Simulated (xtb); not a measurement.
**GFN-FF run of GaNH2Cl2 (GaCl2(NH2))**

Aim: a structure relaxation of GaNH2Cl2 (GaCl2(NH2)). 

The results are computed with xtb 6.7.1 later snapshot.

1 further run of the same task is left out (set aside as unsound or not needed).

### Step 1. The molecule

GaNH2Cl2: 6 atoms, total charge 0, spin state singlet. As SMILES, `[NH2][Ga]([Cl])[Cl]`. All atoms were displaced at random from a relaxed shape. The run starts from this shape.

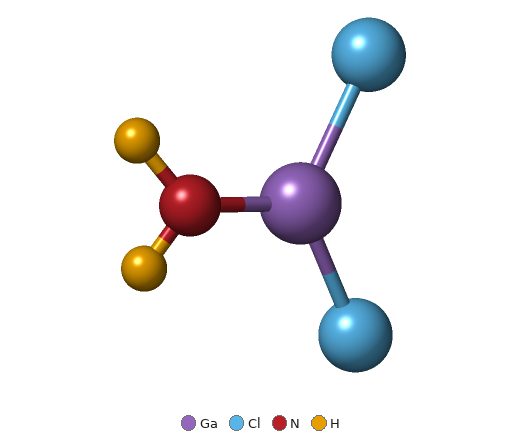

The structure, seen from a chosen angle (gallium purple, chlorine blue, nitrogen red, hydrogen amber).

### Step 2. A geometry optimisation at GFN-FF

File .CHRG:

```
0
```

File .UHF:

```
0
```

File coord:

```
$coord
      0.763713916006      1.146345661720      0.170075351216  ga
      4.542788220033      1.060325328528      0.638009334196  cl
     -1.274658065583      4.649009725498     -0.601329750117  cl
     -0.975287652919     -1.692533203521      0.226181319856  n
     -2.871325462801     -2.031568967540     -0.611194120488  h
     -0.035961488152     -3.357684275496     -0.002532233007  h
$end
```

On the command line:

```sh
$ xtb --opt sloppy --gff -- coord > run.log 2> xtb.err
```

Output:

```text
* xtb version 6.7.1
   ID    Z sym.   atoms
    1   31 ga     1
    2   17 cl     2, 3
    3    7 n      4
    4    1 h      5, 6

           -------------------------------------------------
          |                Calculation Setup                |
           -------------------------------------------------

          program call               : xtb --opt sloppy --gff -- coord
          coordinate file            : coord
          omp threads                :                     1

          charge from .CHRG file: 0

          ==================== Thresholds ====================
          CN  :   150.00000
          rep :   500.00000
          disp:  2500.00000
          HB1 :   250.00000
          HB2 :   450.00000

          Pauling EN used:
          Z : 1  EN :  2.20
          Z : 7  EN :  3.04
          Z :17  EN :  3.16
          Z :31  EN :  1.81
          electric field strengths (au): 0.000

           -------------------------------------------------
          |           Force Field Initialization            |
           -------------------------------------------------

          distances ...
          ----------------------------------------
          generating topology and atomic info file ...
          pair mat ...
          computing topology distances matrix with Floyd-Warshall algo ...
          making topology EEQ charges ...
          #fragments for EEQ constrain: 1
          ----------------------------------------
          generating topology and atomic info file ...
          pair mat ...
          computing topology distances matrix with Floyd-Warshall algo ...
          making topology EEQ charges ...
          #fragments for EEQ constrain: 1
          rings ...
          # BATM   8
          # H in HB   2

  atom   neighbors  erfCN metchar sp-hybrid imet pi  qest     coordinates
    1  ga      3    2.78   0.01         2    1    0   0.107    0.763714    1.146346    0.170075
    2  cl      1    0.98   0.00         0    0    0  -0.071    4.542788    1.060325    0.638009
    3  cl      1    0.97   0.00         0    0    0  -0.071   -1.274658    4.649010   -0.601330
    4  n       3    2.77   0.00         2    0    0  -0.266   -0.975288   -1.692533    0.226181
    5  h       1    0.96   0.01         0    0    0   0.151   -2.871325   -2.031569   -0.611194
    6  h       1    0.98   0.00         0    0    0   0.151   -0.035961   -3.357684   -0.002532

          #atoms :   6
          #bonds :   5
          #angl  :   6
          #tors  :   5
          #nmol  :   1
          #optfrag :   1
           -------------------------------------------------
          |                   G F N - F F                   |
          |          A general generic force-field          |
          |                  Version 1.0.3                  |
           -------------------------------------------------
          Number of HB bonds (bound hydrogen)     2
          Number of HB bonds (unbound hydrogen)   4
          Number of XB bonds                      0

 E+G (total)                   0 d,  0 h,  0 min,  0.000 sec
 distance/D3 list               ...        0 min,  0.000 sec (  1.284%)
 non bonded repulsion           ...        0 min,  0.000 sec (  4.261%)
 dCN                            ...        0 min,  0.000 sec ( 10.327%)
 EEQ energy and q               ...        0 min,  0.000 sec ( 10.168%)
 D3                             ...        0 min,  0.000 sec (  9.442%)
 EEQ gradient                   ...        0 min,  0.000 sec (  2.506%)
 bonds                          ...        0 min,  0.000 sec (  9.806%)
 bend and torsion               ...        0 min,  0.000 sec ( 11.750%)
 bonded ATM                     ...        0 min,  0.000 sec (  2.896%)
 HB/XB (incl list setup)        ...        0 min,  0.000 sec ( 27.384%)

         :::::::::::::::::::::::::::::::::::::::::::::::::::::
         ::                     SUMMARY                     ::
         :::::::::::::::::::::::::::::::::::::::::::::::::::::
         :: total energy              -0.593732690764 Eh    ::
         :: gradient norm              0.140283576862 Eh/a0 ::
         ::.................................................::
         :: bond energy               -0.604386100355 Eh    ::
         :: angle energy               0.003460152096 Eh    ::
         :: torsion energy             0.001402374731 Eh    ::
         :: repulsion energy           0.031350217332 Eh    ::
         :: electrostat energy        -0.022653563814 Eh    ::
         :: dispersion energy         -0.002891789921 Eh    ::
         :: HB energy                 -0.000000042073 Eh    ::
         :: XB energy                  0.000000000000 Eh    ::
         :: bonded atm energy         -0.000013938759 Eh    ::
         :: external energy            0.000000000000 Eh    ::
         :: add. restraining           0.000000000000 Eh    ::
         :: total charge              -0.000000000000 e     ::
         :::::::::::::::::::::::::::::::::::::::::::::::::::::

      -----------------------------------------------------------
     |                   =====================                   |
     |                        A N C O P T                        |
     |                   =====================                   |
     |               Approximate Normal Coordinate               |
     |                Rational Function Optimizer                |
      -----------------------------------------------------------

          ...................................................
          :                      SETUP                      :
          :.................................................:
          :   optimization level            sloppy          :
          :   max. optcycles                   200          :
          :   ANC micro-cycles                  20          :
          :   degrees of freedom                12          :
          :.................................................:
          :   RF solver                   davidson          :
          :   write xtbopt.log                true          :
          :   linear?                        false          :
          :   energy convergence         0.1000000E-03 Eh   :
          :   grad. convergence          0.6000000E-02 Eh/α :
          :   maximum RF displ.          1.0000000          :
          :   Hlow (freq-cutoff)         0.1000000E-01      :
          :   Hmax (freq-cutoff)         5.0000000          :
          :   S6 in model hess.         20.0000000          :
          ...................................................

generating ANC from exact Hessian ...
Using GFN-FF Lindh-Hessian
 Shifting diagonal of input Hessian by    9.2858897772783583E-003
 Lowest  eigenvalues of input Hessian
    0.000000    0.000000    0.000000    0.000000    0.000000    0.000000
    0.010000    0.010161    0.020333    0.031800    0.106372    0.134621
    0.187233    0.370812    0.479444    0.622252    1.383899    1.679381
 Highest eigenvalues
    0.187233    0.370812    0.479444    0.622252    1.383899    1.679381

........................................................................
.............................. CYCLE    1 ..............................
........................................................................
     iter. time                 ...        0 min,  0.000 sec
 * total energy  :    -0.5937327 Eh     change        0.0000000E+00 Eh
   gradient norm :     0.1402836 Eh/α   predicted     0.0000000E+00 (   0.00%)
   displ. norm   :     0.1717699 α      lambda       -0.1896945E-01
   maximum displ.:     0.1043605 α      in ANC's #9, #10, #5, ...

........................................................................
.............................. CYCLE    2 ..............................
........................................................................
     iter. time                 ...        0 min,  0.000 sec
 * total energy  :    -0.6075755 Eh     change       -0.1384277E-01 Eh
   gradient norm :     0.0744323 Eh/α   predicted    -0.9764569E-02 ( -29.46%)
   displ. norm   :     0.2034714 α      lambda       -0.9369758E-02
   maximum displ.:     0.1068377 α      in ANC's #5, #1, #9, ...

........................................................................
.............................. CYCLE    3 ..............................
........................................................................
     iter. time                 ...        0 min,  0.000 sec
 * total energy  :    -0.6127942 Eh     change       -0.5218715E-02 Eh
   gradient norm :     0.0316056 Eh/α   predicted    -0.4878835E-02 (  -6.51%)
   displ. norm   :     0.1918687 α      lambda       -0.1810807E-02
   maximum displ.:     0.1256546 α      in ANC's #1, #2, #5, ...

........................................................................
.............................. CYCLE    4 ..............................
........................................................................
     iter. time                 ...        0 min,  0.000 sec
 * total energy  :    -0.6138961 Eh     change       -0.1101946E-02 Eh
   gradient norm :     0.0082717 Eh/α   predicted    -0.9387355E-03 ( -14.81%)
   displ. norm   :     0.0521346 α      lambda       -0.2091358E-03
   maximum displ.:     0.0306038 α      in ANC's #2, #7, #5, ...

........................................................................
.............................. CYCLE    5 ..............................
........................................................................
     iter. time                 ...        0 min,  0.000 sec
 * total energy  :    -0.6140312 Eh     change       -0.1350502E-03 Eh
   gradient norm :     0.0052821 Eh/α   predicted    -0.1048519E-03 ( -22.36%)
   displ. norm   :     0.0382641 α      lambda       -0.9146433E-04
   maximum displ.:     0.0250214 α      in ANC's #1, #7, #3, ...

........................................................................
.............................. CYCLE    6 ..............................
........................................................................
     iter. time                 ...        0 min,  0.000 sec
 * total energy  :    -0.6140847 Eh     change       -0.5353554E-04 Eh
   gradient norm :     0.0019000 Eh/α   predicted    -0.4579980E-04 ( -14.45%)
   displ. norm   :     0.0425445 α      lambda       -0.1620114E-04
   maximum displ.:     0.0289678 α      in ANC's #1, #2, #7, ...

   *** GEOMETRY OPTIMIZATION CONVERGED AFTER 6 ITERATIONS ***

------------------------------------------------------------------------
 total energy gain   :        -0.0203520 Eh      -12.7711 kcal/mol
 total RMSD          :         0.2033333 a0        0.1076 Å
 total power (kW/mol):        -8.9057011 (step)********** (real)
------------------------------------------------------------------------

 ANCopt (total)                0 d,  0 h,  0 min,  0.001 sec
 optimizer setup                ...        0 min,  0.000 sec (  4.992%)
 model hessian                  ...        0 min,  0.000 sec ( 12.678%)
 ANC generation                 ...        0 min,  0.000 sec ( 11.154%)
 coordinate transformation      ...        0 min,  0.000 sec (  2.093%)
 single point calculation       ...        0 min,  0.000 sec ( 23.275%)
 optimization log               ...        0 min,  0.000 sec ( 12.418%)
 hessian update                 ...        0 min,  0.000 sec (  1.236%)
 rational function              ...        0 min,  0.000 sec ( 17.673%)

================
 final structure:
================
$coord
        0.65913524905187        1.21886941532063        0.33248884910595      ga
        4.70196354835454        1.17521006901322        0.65427017370534      cl
       -1.23483117095354        4.65124569135836       -0.68948247731039      cl
       -1.05812424174194       -1.89342256995984        0.01185650158749      n
       -2.90004742801837       -1.89229777556575       -0.45027912818985      h
       -0.01882649010855       -3.48571056097762       -0.03964401724261      h
$end

 Bond Distances (Angstroems)
 ---------------------------
Ga1-Cl2=2.1463       Ga1-Cl3=2.1438       Ga1-N4=1.8887        Cl2-Ga1=2.1463       Cl3-Ga1=2.1438       N4-Ga1=1.8887
N4-H5=1.0049         N4-H6=1.0066         H5-N4=1.0049         H6-N4=1.0066
 N  H  Rav=1.0057 sigma=0.0008  Rmin=1.0049  Rmax=1.0066     2
 Ga N  Rav=1.8887 sigma=0.0000  Rmin=1.8887  Rmax=1.8887     1
 Ga Cl Rav=2.1450 sigma=0.0012  Rmin=2.1438  Rmax=2.1463     2

 selected bond angles (degree)
 --------------------
Cl3-Ga1-Cl2=119.68             N4-Ga1-Cl2=118.51              N4-Ga1-Cl3=119.42              H5-N4-Ga1=119.21
H6-N4-Ga1=118.00               H6-N4-H5=121.59

 selected dihedral angles (degree)
 ---------------------------------
H5-N4-Ga1-Cl2=190.88          H5-N4-Ga1-Cl3=353.29          H6-N4-Ga1-Cl2=358.60          H6-N4-Ga1-Cl3=161.01
           -------------------------------------------------
          |                Final Singlepoint                |
           -------------------------------------------------
         :::::::::::::::::::::::::::::::::::::::::::::::::::::
         ::                     SUMMARY                     ::
         :::::::::::::::::::::::::::::::::::::::::::::::::::::
         :: total energy              -0.614084705103 Eh    ::
         :: gradient norm              0.001900944606 Eh/a0 ::
         ::.................................................::
         :: bond energy               -0.617967456032 Eh    ::
         :: angle energy               0.000067292782 Eh    ::
         :: torsion energy             0.001184543189 Eh    ::
         :: repulsion energy           0.030868822601 Eh    ::
         :: electrostat energy        -0.025375329506 Eh    ::
         :: dispersion energy         -0.002846898174 Eh    ::
         :: HB energy                 -0.000000239579 Eh    ::
         :: XB energy                  0.000000000000 Eh    ::
         :: bonded atm energy         -0.000015440383 Eh    ::
         :: external energy            0.000000000000 Eh    ::
         :: add. restraining           0.000000000000 Eh    ::
         :: total charge               0.000000000000 e     ::
         :::::::::::::::::::::::::::::::::::::::::::::::::::::

           -------------------------------------------------
          |                Property Printout                |
           -------------------------------------------------

molecular dipole:
                 x           y           z       tot (Debye)
 q only:       -0.363      -0.648      -0.066       1.895
           -------------------------------------------------
          |                Geometry Summary                 |
           -------------------------------------------------

      molecular mass/u    :      156.6515259
   center of mass at/Å    :        0.5104715       0.8769663       0.0729863
  moments of inertia/u·Å² :        0.1294823E+03   0.2467885E+03   0.3735882E+03
rotational constants/cm⁻¹ :        0.1301926E+00   0.6830802E-01   0.4512356E-01

 * 5 selected distances

     #   Z          #   Z                                           value/Å
     1  31          2  17                                         2.1462630 (max)
     1  31          3  17                                         2.1438369
     1  31          4   7                                         1.8886622
     4   7          5   1                                         1.0049147 (min)
     4   7          6   1                                         1.0065743

 * 3 distinct bonds (by element types)

   Z      Z             #   av. dist./Å        max./Å        min./Å
   1 H    7 N           2     1.0057445     1.0065743     1.0049147
   7 N   31 Ga          1     1.8886622     1.8886622     1.8886622
  17 Cl  31 Ga          2     2.1450499     2.1462630     2.1438369

optimized geometry written to: xtbopt.coord

           -------------------------------------------------
          | TOTAL ENERGY               -0.614084705103 Eh   |
          | GRADIENT NORM               0.001900944606 Eh/α |
           -------------------------------------------------
########################################################################
[WARNING] Runtime exception occurred
-1- gfnff_setup: Could not read topology file.
########################################################################

------------------------------------------------------------------------
------------------------------------------------------------------------
 total:
 * wall-time:     0 d,  0 h,  0 min,  0.004 sec
 *  cpu-time:     0 d,  0 h,  0 min,  0.003 sec
 * ratio c/w:     0.763 speedup
 SCF:
 * wall-time:     0 d,  0 h,  0 min,  0.000 sec
 *  cpu-time:     0 d,  0 h,  0 min,  0.000 sec
 * ratio c/w:     1.000 speedup
 ANC optimizer:
 * wall-time:     0 d,  0 h,  0 min,  0.002 sec
 *  cpu-time:     0 d,  0 h,  0 min,  0.001 sec
 * ratio c/w:     0.570 speedup
```

Standard error:

```text
normal termination of xtb
```

It took 0.013 s on 1 thread of Arm Neoverse V2, shared host.

Step by step:

```
step  energy from the first frame kept (eV)
   0                                 0.0000
   1                                -0.3767
   2                                -0.5187
   3                                -0.5487
   4                                -0.5523
   5                                -0.5538
```

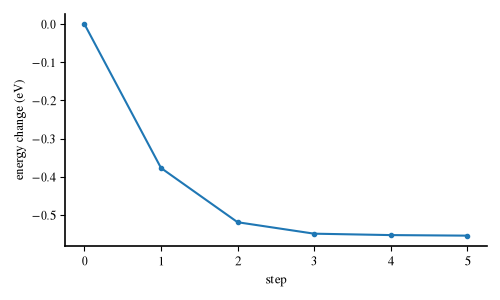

Energy along the run.

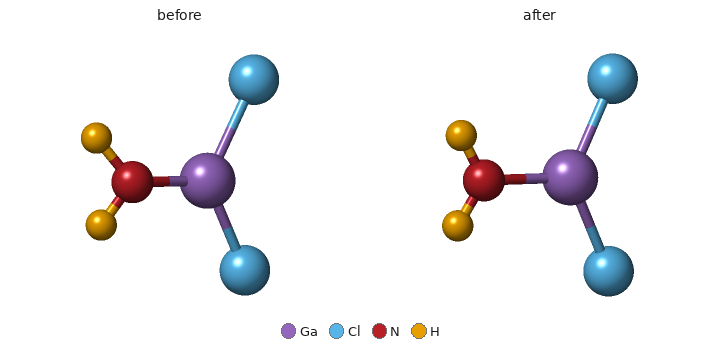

Before and after, at one scale.

After the run. Bond lengths: Ga1–Cl2 2.146 Å, Ga1–Cl3 2.144 Å, Ga1–N4 1.889 Å, N4–H5 1.005 Å, N4–H6 1.007 Å. Angles: Cl2–Ga1–Cl3 119.7°, Cl2–Ga1–N4 118.5°, Cl3–Ga1–N4 119.4°, Ga1–N4–H5 119.2°, Ga1–N4–H6 118.0°, H5–N4–H6 121.6°.

### Step 3. Results

Level: GFN-FF.

| quantity | value |
| --- | --- |
| steric energy (arbitrary zero) | -0.61408 Eh |
| dipole moment (from atomic charges) | 1.90 D |
| dispersion energy | -7.47 kJ/mol |

At the final geometry: Bond lengths: Ga1–Cl2 2.146 Å, Ga1–Cl3 2.144 Å, Ga1–N4 1.889 Å, N4–H5 1.005 Å, N4–H6 1.007 Å. Angles: Cl2–Ga1–Cl3 119.7°, Cl2–Ga1–N4 118.5°, Cl3–Ga1–N4 119.4°, Ga1–N4–H5 119.2°, Ga1–N4–H6 118.0°, H5–N4–H6 121.6°. The optimisation took 6 steps and changed the energy by -0.554 eV.
